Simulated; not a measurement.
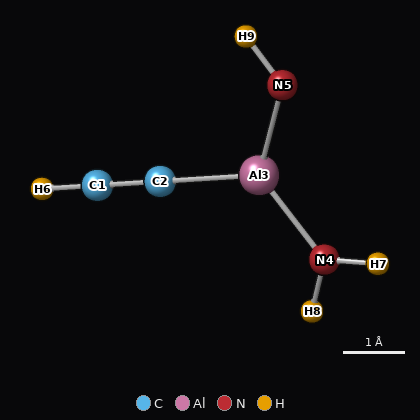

Fig. 1: The structure as given in the input (ball-and-stick view, seen at a tilt; atoms are numbered from 1 in the order of the input). Sticks mark near contacts.

**Geometry relaxation, with input and output: C₂H₄AlN₂**

C₂H₄AlN₂, multiplicity 2, computed with r2SCAN/def2-SVP, UKS.

Figures and captions count atoms from 1; the log counts them from 0 in places.

### Log
```
The last accepted step is kept in runs//last_step.txt (removed where the run ends without a failure and the disk answers)
Functional definition: r2SCAN
  name "r2SCAN"
  parameter k0 = 0.174
  parameter k1 = 0.065
  parameter a1 = 4.9479
  exchange = r2scan_x(k0 = k0, k1 = k1, a1 = a1)
  correlation = r2scan_c
1085 factors; their error is unknown
mean field evaluation 1: about -11690.4962 eV, gradient 5.5e1 eV
mean field evaluation 2: about -11665.4629 eV, gradient 8.3e1 eV
mean field evaluation 4: about -11704.2839 eV, gradient 5.4e0 eV
mean field evaluation 8: about -11704.4426 eV, gradient 1.2e-1 eV
mean field evaluation 16: about -11704.3977 eV, gradient 5.1e-4 eV
mean field evaluation 32: about -11704.3778 eV, gradient 1.7e0 eV
mean field -11704.39772225 eV, -430.1286827671 hartree, gradient 5.7e-6 eV, S^2 0.754982; 3 other end points of the search recorded, 0 dependent functions left out
the calculation of the forces begins
reference -11704.39773555 eV, -430.1286832558 hartree; 22, 21 occupied and 72, 73 virtual orbitals, 1085 factors
relax step   1: F+E_penalty+E_count = -11704.39772225 eV  Δ(F+E_penalty+E_count) = +0.000e0 eV  max|allowed force component| = 1.236e0 eV/Å  Δτ_max = 0.0000 Å  (112 SCF iters, accepted)
these checks for a lower state are left out or cut short: starts, cluster_reference, orbital_swaps, neighbouring_geometries, increment
1085 factors; their error is unknown
mean field -11704.48380871 eV, -430.1318463861 hartree, gradient 1.6e-5 eV, S^2 0.755244; 0 other end points of the search recorded, 0 dependent functions left out
the calculation of the forces begins
reference -11704.48382198 eV, -430.1318468737 hartree; 22, 21 occupied and 72, 73 virtual orbitals, 1085 factors
relax step   2: F+E_penalty+E_count = -11704.48380871 eV  Δ(F+E_penalty+E_count) = -8.609e-2 eV  max|allowed force component| = 6.149e-1 eV/Å  Δτ_max = 0.1195 Å  (50 SCF iters, accepted)
these checks for a lower state are left out or cut short: starts, cluster_reference, orbital_swaps, neighbouring_geometries, increment
1085 factors; their error is unknown
mean field -11704.50477190 eV, -430.1326167692 hartree, gradient 2.7e-5 eV, S^2 0.755556; 0 other end points of the search recorded, 0 dependent functions left out
the calculation of the forces begins
reference -11704.50478515 eV, -430.1326172560 hartree; 22, 21 occupied and 72, 73 virtual orbitals, 1085 factors
relax step   3: F+E_penalty+E_count = -11704.50477190 eV  Δ(F+E_penalty+E_count) = -2.096e-2 eV  max|allowed force component| = 7.565e-2 eV/Å  Δτ_max = 0.1146 Å  (48 SCF iters, accepted)
these checks for a lower state are left out or cut short: starts, cluster_reference, orbital_swaps, neighbouring_geometries, increment
1085 factors; their error is unknown
mean field evaluation 64: about -11704.5070 eV, gradient 6.0e-4 eV
mean field -11704.50702298 eV, -430.1326994949 hartree, gradient 1.6e-5 eV, S^2 0.755537; 0 other end points of the search recorded, 0 dependent functions left out
the calculation of the forces begins
reference -11704.50703621 eV, -430.1326999808 hartree; 22, 21 occupied and 72, 73 virtual orbitals, 1085 factors
relax step   4: F+E_penalty+E_count = -11704.50702298 eV  Δ(F+E_penalty+E_count) = -2.251e-3 eV  max|allowed force component| = 2.822e-2 eV/Å  Δτ_max = 0.0363 Å  (49 SCF iters, accepted)
these checks for a lower state are left out or cut short: starts, cluster_reference, orbital_swaps, neighbouring_geometries, increment
1085 factors; their error is unknown
mean field -11704.50790765 eV, -430.1327320058 hartree, gradient 3.5e-5 eV, S^2 0.755503; 0 other end points of the search recorded, 0 dependent functions left out
the calculation of the forces begins
reference -11704.50792087 eV, -430.1327324914 hartree; 22, 21 occupied and 72, 73 virtual orbitals, 1085 factors
relax step   5: F+E_penalty+E_count = -11704.50790765 eV  Δ(F+E_penalty+E_count) = -8.847e-4 eV  max|allowed force component| = 2.718e-2 eV/Å  Δτ_max = 0.0340 Å  (50 SCF iters, accepted)
these checks for a lower state are left out or cut short: starts, cluster_reference, orbital_swaps, neighbouring_geometries, increment
1085 factors; their error is unknown
mean field -11704.50802073 eV, -430.1327361614 hartree, gradient 2.5e-5 eV, S^2 0.755513; 0 other end points of the search recorded, 0 dependent functions left out
the calculation of the forces begins
reference -11704.50803395 eV, -430.1327366470 hartree; 22, 21 occupied and 72, 73 virtual orbitals, 1085 factors
relax step   6: F+E_penalty+E_count = -11704.50802073 eV  Δ(F+E_penalty+E_count) = -1.131e-4 eV  max|allowed force component| = 1.097e-2 eV/Å  Δτ_max = 0.0100 Å  (53 SCF iters, accepted)
these checks for a lower state are left out or cut short: starts, cluster_reference, orbital_swaps, neighbouring_geometries, increment
1085 factors; their error is unknown
mean field -11704.50805132 eV, -430.1327372855 hartree, gradient 2.5e-5 eV, S^2 0.755526; 0 other end points of the search recorded, 0 dependent functions left out
the calculation of the forces begins
reference -11704.50806454 eV, -430.1327377712 hartree; 22, 21 occupied and 72, 73 virtual orbitals, 1085 factors
relax step   7: F+E_penalty+E_count = -11704.50805132 eV  Δ(F+E_penalty+E_count) = -3.059e-5 eV  max|allowed force component| = 7.164e-3 eV/Å  Δτ_max = 0.0062 Å  (55 SCF iters, accepted)
1085 factors; their error is unknown
mean field evaluation 96: about -11704.2781 eV, gradient 7.3e0 eV
```

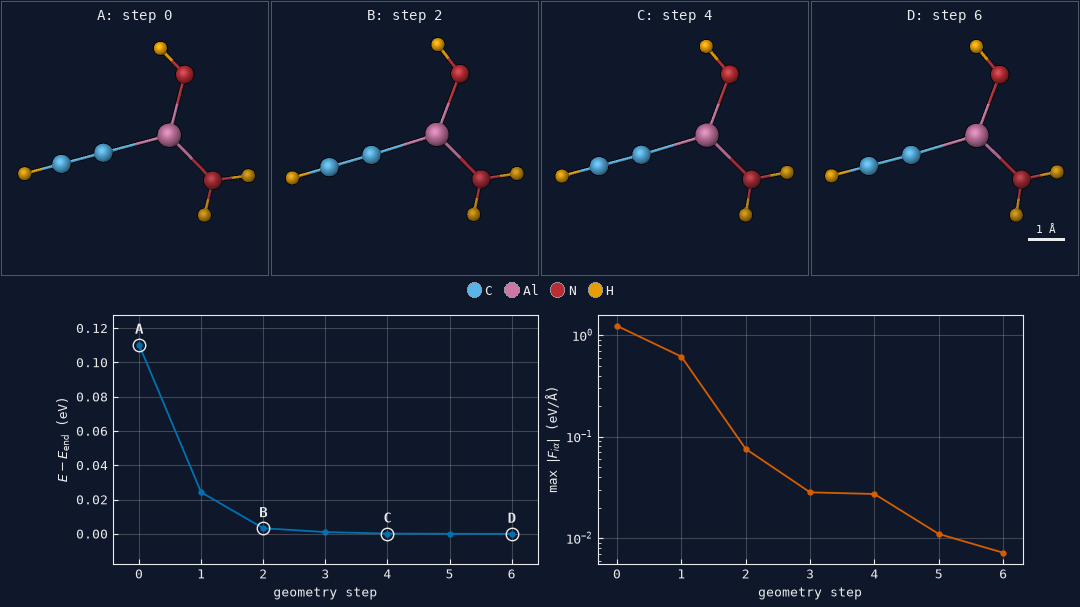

Fig. 2: Frames of the relaxation (ball-and-stick view, seen on its broad side) above the curves, on which the letters mark them (the first geometry is step 0 here and step 1 in the log).

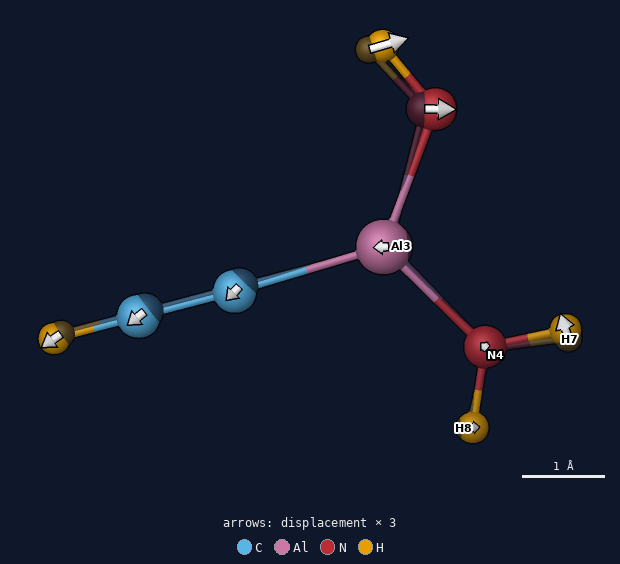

Fig. 3: Start (faint) and end (solid) with the displacements as white arrows, magnified 3 times (ball-and-stick view, seen on its broad side). The two geometries are laid on each other by the best rigid fit. Over 6 geometry steps the energy falls by 0.110 eV. Largest force component: 1.2 eV/Å at the start, 0.0072 eV/Å at the end. H9 moves most after the best rigid fit: 0.18 Å. Largest moves by element: H 0.18 Å, N 0.14 Å, C 0.10 Å, Al 0.07 Å. Among the contacts that change: Al3–N5 1.763 → 1.826 Å, N5–H9 1.006 → 1.027 Å, C1–C2 1.210 → 1.226 Å, N4–H7 1.006 → 1.016 Å. Among the angles that change: C2–Al3–N5 118.9° → 127.0°, N4–Al3–N5 122.2° → 114.3°, Al3–N4–H8 123.3° → 126.4°. (Atoms are counted from 1 in the order of the input.)

```
mean field -11704.50805132 eV, -430.1327372855 hartree, gradient 2.5e-5 eV, S^2 0.755526; 3 other end points of the search recorded, 0 dependent functions left out
the calculation of the forces begins
reference -11704.50806454 eV, -430.1327377712 hartree; 22, 21 occupied and 72, 73 virtual orbitals, 1085 factors
Total energy: -11704.50806454 eV, -430.1327377712 hartree
Atom 0 at    -2.462076     1.225087     0.897758 Å, force     0.006380    -0.002000    -0.001642 eV/Å
Atom 1 at    -1.428870     0.685578     0.517740 Å, force    -0.003903     0.001265     0.003882 eV/Å
Atom 2 at     0.215842    -0.096481    -0.070434 Å, force    -0.004816     0.006836    -0.005363 eV/Å
Atom 3 at     0.245123    -1.820256    -0.457726 Å, force     0.007164    -0.004409     0.000168 eV/Å
Atom 4 at     1.816298     0.752401    -0.295467 Å, force    -0.001763    -0.001452     0.001473 eV/Å
Atom 5 at    -3.370802     1.696054     1.231273 Å, force     0.000663    -0.001106    -0.000734 eV/Å
Atom 6 at     1.076624    -2.308634    -0.777720 Å, force    -0.001516     0.000320     0.000603 eV/Å
Atom 7 at    -0.537041    -2.464436    -0.398350 Å, force    -0.004233    -0.001585     0.000597 eV/Å
Atom 8 at     1.900102     1.756286    -0.093775 Å, force     0.002024     0.002131     0.001015 eV/Å
Dipole moment:    -0.219701    -0.061787     0.045628 e Å
```

### Trajectory as extended XYZ (Å, eV, eV/Å), 7 frames, from step=1 to step=7
```
9
Properties=species:S:1:pos:R:3:forces:R:3 step=1 energy=-11704.39772
C    -2.3681    1.2211    0.8733   -1.0938   0.5881   0.4068
C    -1.3459    0.6936    0.4978    1.0988  -0.8968  -0.4758
Al    0.2657   -0.1380   -0.0942   -1.0367  -0.2880   0.2006
N     0.2476   -1.8611   -0.4670    0.0832   0.4440   0.0760
N     1.7224    0.8429   -0.2499    1.2356  -0.3131  -0.3830
H    -3.2691    1.6860    1.2042   -0.3178   0.1893   0.1224
H     1.0274   -2.4108   -0.7859    0.3385  -0.2318  -0.1368
H    -0.5748   -2.4352   -0.3837   -0.3369  -0.2740   0.0257
H     1.7500    1.8271   -0.0413    0.0291   0.7823   0.1640
9
Properties=species:S:1:pos:R:3:forces:R:3 step=2 energy=-11704.48381
C    -2.4251    1.2053    0.8843    0.1342  -0.0467  -0.0445
C    -1.3817    0.6838    0.5047   -0.1303  -0.0720   0.0174
Al    0.2585   -0.1099   -0.0863   -0.5861  -0.0397   0.1405
N     0.2433   -1.8343   -0.4601    0.0375   0.0840   0.0089
N     1.7849    0.8098   -0.2731    0.6149  -0.0026  -0.1570
H    -3.3378    1.6638    1.2169   -0.0747   0.0441   0.0287
H     1.0315   -2.3842   -0.7810    0.0774  -0.0415  -0.0288
H    -0.5818   -2.4173   -0.3779   -0.0582  -0.0836  -0.0035
H     1.8634    1.8084   -0.0742   -0.0146   0.1580   0.0384
9
Properties=species:S:1:pos:R:3:forces:R:3 step=3 energy=-11704.50477
C    -2.4732    1.1918    0.8936    0.0439  -0.0003  -0.0113
C    -1.4229    0.6831    0.5151   -0.0134   0.0177   0.0074
Al    0.2363   -0.0778   -0.0736   -0.0191   0.0599   0.0178
N     0.2406   -1.8035   -0.4527   -0.0492  -0.0528   0.0011
N     1.8375    0.7665   -0.2960    0.0210   0.0320   0.0017
H    -3.3944    1.6410    1.2262    0.0359  -0.0247  -0.0145
H     1.0416   -2.3401   -0.7740   -0.0131   0.0462   0.0134
H    -0.5757   -2.4048   -0.3767    0.0498  -0.0024  -0.0132
H     1.9655    1.7694   -0.1086   -0.0558  -0.0757  -0.0023
9
Properties=species:S:1:pos:R:3:forces:R:3 step=4 energy=-11704.50702
C    -2.4668    1.2037    0.8946    0.0154   0.0105  -0.0017
C    -1.4227    0.6848    0.5151    0.0034   0.0033  -0.0008
Al    0.2296   -0.0841   -0.0739   -0.0022   0.0140   0.0051
N     0.2432   -1.8092   -0.4547   -0.0214  -0.0149   0.0023
N     1.8316    0.7601   -0.2963    0.0024  -0.0179  -0.0050
H    -3.3828    1.6610    1.2279    0.0066  -0.0101  -0.0038
H     1.0544   -2.3302   -0.7748   -0.0023   0.0256   0.0059
H    -0.5621   -2.4235   -0.3840    0.0065  -0.0282  -0.0079
H     1.9307    1.7630   -0.1005   -0.0084   0.0177   0.0060
9
Properties=species:S:1:pos:R:3:forces:R:3 step=5 energy=-11704.50791
C    -2.4598    1.2188    0.8959   -0.0047   0.0129   0.0042
C    -1.4228    0.6869    0.5162   -0.0004  -0.0112  -0.0010
Al    0.2215   -0.0940   -0.0724    0.0232  -0.0069  -0.0113
N     0.2447   -1.8191   -0.4570   -0.0272   0.0023   0.0083
N     1.8220    0.7574   -0.2949   -0.0127   0.0069   0.0054
H    -3.3707    1.6853    1.2294   -0.0049  -0.0003   0.0010
H     1.0684   -2.3198   -0.7774    0.0037   0.0054   0.0006
H    -0.5469   -2.4523   -0.3938    0.0185   0.0035  -0.0039
H     1.8988    1.7623   -0.0927    0.0044  -0.0125  -0.0034
9
Properties=species:S:1:pos:R:3:forces:R:3 step=6 energy=-11704.50802
C    -2.4608    1.2228    0.8972    0.0082   0.0018  -0.0020
C    -1.4264    0.6867    0.5157   -0.0110  -0.0002  -0.0001
Al    0.2173   -0.0949   -0.0751    0.0105   0.0010   0.0052
N     0.2451   -1.8199   -0.4574   -0.0063  -0.0035  -0.0012
N     1.8189    0.7542   -0.2954   -0.0091   0.0047   0.0013
H    -3.3700    1.6919    1.2321   -0.0010  -0.0014   0.0003
H     1.0739   -2.3137   -0.7757    0.0022   0.0027  -0.0005
H    -0.5407   -2.4597   -0.3966    0.0008  -0.0021  -0.0006
H     1.8978    1.7583   -0.0915    0.0056  -0.0030  -0.0024
9
Properties=species:S:1:pos:R:3:forces:R:3 step=7 energy=-11704.50805
C    -2.4621    1.2251    0.8978    0.0064  -0.0020  -0.0016
C    -1.4289    0.6856    0.5177   -0.0039   0.0013   0.0039
Al    0.2158   -0.0965   -0.0704   -0.0048   0.0068  -0.0054
N     0.2451   -1.8203   -0.4577    0.0072  -0.0044   0.0002
N     1.8163    0.7524   -0.2955   -0.0018  -0.0015   0.0015
H    -3.3708    1.6961    1.2313    0.0007  -0.0011  -0.0007
H     1.0766   -2.3086   -0.7777   -0.0015   0.0003   0.0006
H    -0.5370   -2.4644   -0.3983   -0.0042  -0.0016   0.0006
H     1.9001    1.7563   -0.0938    0.0020   0.0021   0.0010
```

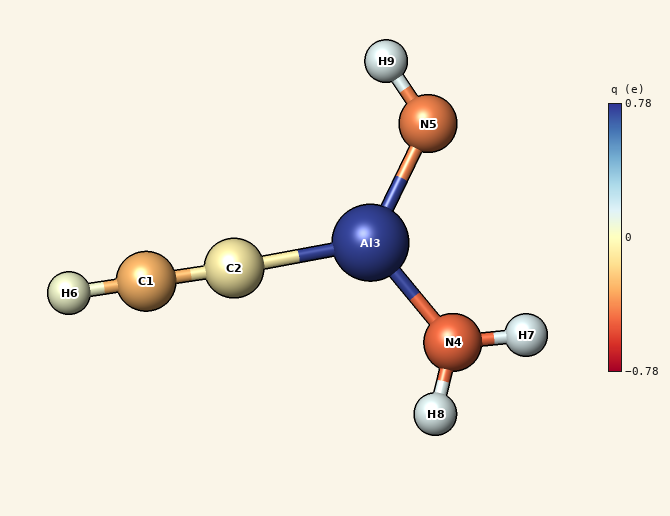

Fig. 4: Mulliken charges, as the colour of each atom (ball-and-stick view, seen on its broad side; atoms are numbered from 1 in the order of the input). By element: C −0.27 to −0.07, Al +0.74, N −0.47 to −0.41 and H +0.04 to +0.15 e.

This output came from the following input.

### Input file
```yaml
basis:
  gaussian: {orbitals: def2-SVP}
crystal:
  periodic: [false, false, false]
  atoms:
    - symbol: C
      position_ang: [-2.368100, 1.221100, 0.873300]
    - symbol: C
      position_ang: [-1.345900, 0.693600, 0.497800]
    - symbol: Al
      position_ang: [0.265700, -0.138000, -0.094200]
    - symbol: N
      position_ang: [0.247600, -1.861100, -0.467000]
    - symbol: N
      position_ang: [1.722400, 0.842900, -0.249900]
    - symbol: H
      position_ang: [-3.269100, 1.686000, 1.204200]
    - symbol: H
      position_ang: [1.027400, -2.410800, -0.785900]
    - symbol: H
      position_ang: [-0.574800, -2.435200, -0.383700]
    - symbol: H
      position_ang: [1.750000, 1.827100, -0.041300]
magnetization: {spin_polarized: true, initial_magnetization: 1}
hamiltonian: {xc: r2scan}
relax: {}
```

Run as:
```bash
dft run molecule.yaml --threads 1 --pin off --max-ram 3480MiB --events-out events.jsonl --progress --plain --runs-dir runs
```

### Key numbers

| quantity | value |
| --- | --- |
| outcome | converged |
| total energy | −430.132738 hartree |
| basis functions | 94 |
| largest force | 0.010 eV/Å |
| ⟨S²⟩ | 0.756 |
| SCF solution under orbital rotations | stable |
| dipole moment | 1.12 D |
| hardware | 1 thread of Intel Xeon @ 2.50GHz (Skylake/Cascade Lake), 32 GiB of memory available, shared host |
| wall time | 83 s |
| peak memory | 0.27 GiB |
